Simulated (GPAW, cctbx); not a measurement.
# ScS: does the functional change the density? PBE, LDA, revPBE and r²SCAN

ScS in the cubic space group Fm3̄m, with a = 5.215 Å. The same cell was run with PBE, LDA, revPBE and r²SCAN in GPAW, and the bars show how far three structure factors of the conventional cell lie from those by PBE. The cell and the atoms were relaxed with PBE first. Core electrons are frozen as in free atoms, for r²SCAN as in those by PBE.

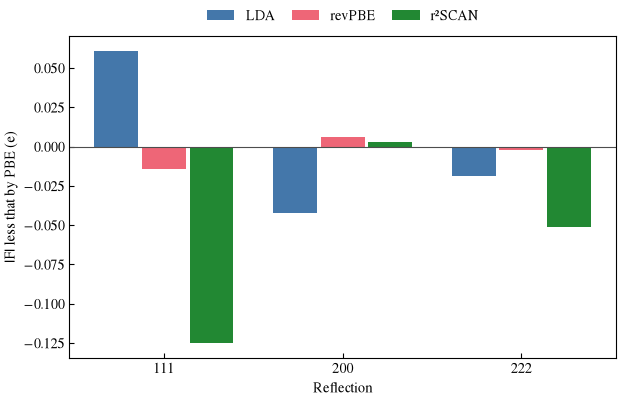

| functional | F(111) (e) | F(200) (e) | F(222) (e) |
| --- | --- | --- | --- |
| PBE | 15.539 | 107.147 | 80.711 |
| LDA | 15.600 | 107.105 | 80.692 |
| revPBE | 15.525 | 107.153 | 80.709 |
| r²SCAN | 15.414 | 107.150 | 80.660 |

The largest difference is −0.125 e, by r²SCAN on 111. For comparison, bonding itself changes |F| of 111 by −0.553 e with PBE, so the choice of functional is a small correction to it.

Values given without a source come from calculations.

Wall times of the underlying runs (ScS), on shared hosts:

| program | run | level | atoms | k-mesh | cutoff | hardware | runs | wall time |
| --- | --- | --- | --- | --- | --- | --- | --- | --- |
| GPAW | SCF and density | PBE | 2 | 6×6×6 | 450 eV | 4 MPI ranks of Arm Neoverse N1 | 1 | 8.2 s |
| cctbx | structure factors | – | – | – | – | 1 thread of Arm Neoverse N1 | 4 | 0.4 to 0.57 s each |
| GPAW | SCF and density | LDA | 2 | 6×6×6 | 450 eV | 4 MPI ranks of Arm Neoverse N1 | 1 | 9.1 s |
| GPAW | SCF and density | revPBE | 2 | 6×6×6 | 450 eV | 4 MPI ranks of Arm Neoverse N1 | 1 | 13 s |
| GPAW | SCF and density | r2SCAN | 2 | 6×6×6 | 450 eV | 4 MPI ranks of Arm Neoverse N1 | 1 | 15 s |

Each time is that of one step. Some steps read the files of earlier runs, which need not all be listed here.
